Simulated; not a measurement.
Consider Au wire along [110], 14 atoms a period.

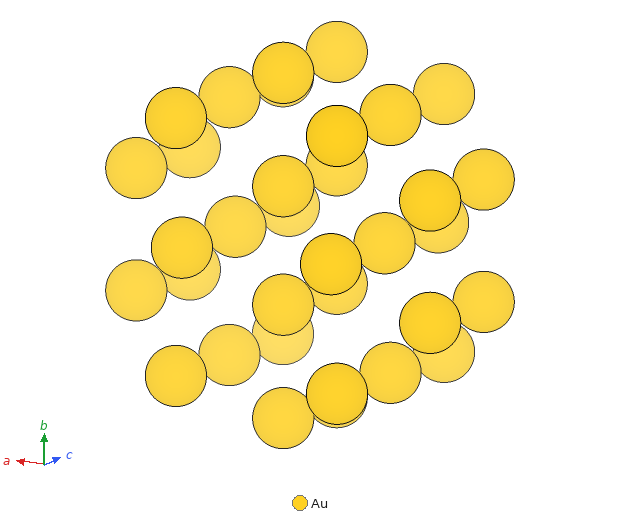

The structure (gold yellow). 1×1×2 cells are drawn. Some periodic images of atoms are drawn too.

The cell holds 14 atoms: 14 Au. Cell: a = 15.120 Å, b = 15.625 Å, c = 2.777 Å, α = 90.0°, β = 90.0°, γ = 90.0°. Vacuum lies along a and b. The structure's axis is c.

```
Au
1.0
    15.12000    0.00000    0.00000
     0.00000   15.62500    0.00000
     0.00000    0.00000    2.77694
Au
14
Direct
  0.35304 0.70547 0.00000
  0.36391 0.50000 0.00000
  0.64696 0.70547 0.00000
  0.63609 0.50000 0.00000
  0.23194 0.40254 0.50000
  0.23194 0.59746 0.50000
  0.50000 0.22491 0.50000
  0.50000 0.40557 0.50000
  0.50000 0.59443 0.50000
  0.50000 0.77509 0.50000
  0.76806 0.40254 0.50000
  0.76806 0.59746 0.50000
  0.35304 0.29453 0.00000
  0.64696 0.29453 0.00000
```

Method: DFT PBE, plane waves, PAW; bands of a perfect wire; PAW set soft_1. Settings: cutoff 420 eV, 1×1×29 k-mesh, Fermi-Dirac occupations, smearing width 0.05 eV, PAW set soft 1. Spin-orbit coupling is left out.

Q: Predict the electronic bands.

An even count of 266 valence electrons could fill 133 bands, but bands overlap in energy here, so the system is a metal. Of the bands kept, 12 cross the Fermi level on this path.

The electronic bands at the labelled points (eV, zero at the Fermi level; # counts the bands kept):

| point | #62 | #63 | #64 | #65 | #66 | #67 | #68 | #69 |
| --- | --- | --- | --- | --- | --- | --- | --- | --- |
| Γ | -1.56 | -1.52 | -1.31 | -1.25 | -0.65 | -0.39 | -0.36 | -0.22 |
| Z | 1.40 | 1.44 | 1.57 | 1.98 | 2.20 | 2.54 | 2.64 | 2.66 |

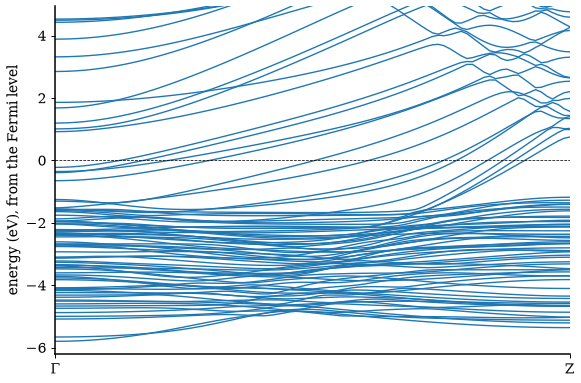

Electronic bands along the path.

Cost of the run (SCF, bands and DOS, PBE, Au, 14 atoms, k-mesh 1×1×29, cutoff 420 eV): 2.5 min of wall time on 4 threads of Arm Neoverse V2, shared host.

[Logs are printed without paths, hosts, clocks, repeated set-up lines and the standing remarks that a program may print on its own settings, such as how far it seeks lower states.]

[Hosts, paths, dates, database ids (printed as entryN), source tags and the programs' standing remarks are cut or masked in the printed files.]
